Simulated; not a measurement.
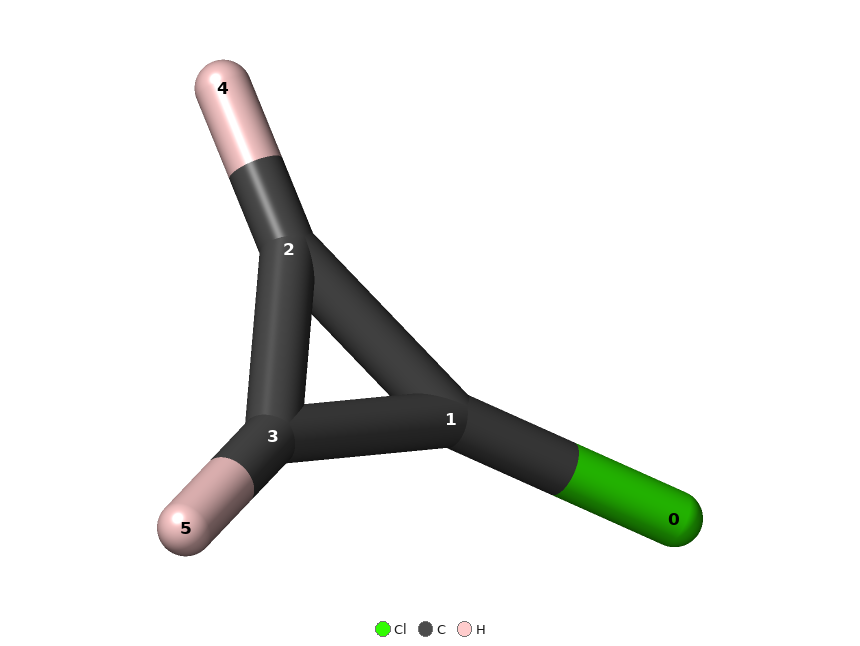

Starting geometry of the run. Atoms are numbered from 0, in the order of the input.

Input:

```yaml
crystal:
  periodic: [false, false, false]
  atoms:
    - {symbol: Cl, position_ang: [-1.712360, 0.234760, 1.574360]}
    - {symbol: C, position_ang: [-0.537840, 0.073070, 0.494030]}
    - {symbol: C, position_ang: [0.580460, -0.609750, -0.010800]}
    - {symbol: C, position_ang: [0.141200, 0.510920, -0.654370]}
    - {symbol: H, position_ang: [1.279280, -1.420880, 0.056040]}
    - {symbol: H, position_ang: [0.249260, 1.211880, -1.459260]}
basis:
  gaussian: {orbitals: def2-TZVP}
total_charge: 1
hamiltonian: {xc: pbe0, dispersion: d4}
relax: {f_tol: 0.005, max_steps: 200}
```

Command:

```sh
dft run in.yaml --threads 2 --pin off --events-out ev --progress --plain --max-ram 4352MiB
```

What the program printed (its end):

```
mean field -15649.15795911 eV, -575.0959476171 hartree, gradient 1.7e-5 eV, S^2 0.000000; 1 other end points of the search recorded, 0 dependent functions left out
the calculation of the forces begins
reference -15649.15798369 eV, -575.0959485204 hartree; 18, 18 occupied and 124, 124 virtual orbitals, 896 factors
Total energy: -15649.24054809 eV, -575.0989827059 hartree
Atom 0 at    -1.706382     0.233921     1.568129 Å, force     0.003093    -0.000637    -0.002684 eV/Å
Atom 1 at    -0.518188     0.070993     0.476224 Å, force    -0.002347     0.000879     0.001691 eV/Å
Atom 2 at     0.569637    -0.604159    -0.003732 Å, force    -0.003015     0.003161     0.000012 eV/Å
Atom 3 at     0.134291     0.507685    -0.643205 Å, force     0.000334    -0.003328     0.003027 eV/Å
Atom 4 at     1.276186    -1.421857     0.059178 Å, force     0.001387    -0.000702    -0.000780 eV/Å
Atom 5 at     0.244455     1.213418    -1.456594 Å, force     0.000548     0.000626    -0.001266 eV/Å
Dipole moment:     0.617803    -0.084690    -0.567743 e Å
```

A run of the PBE0-D4/def2-TZVP relaxation behind this (6 atoms in its input) took 16 s of wall time on 2 threads of Arm Neoverse V2. The host was shared, and the program was a development build.
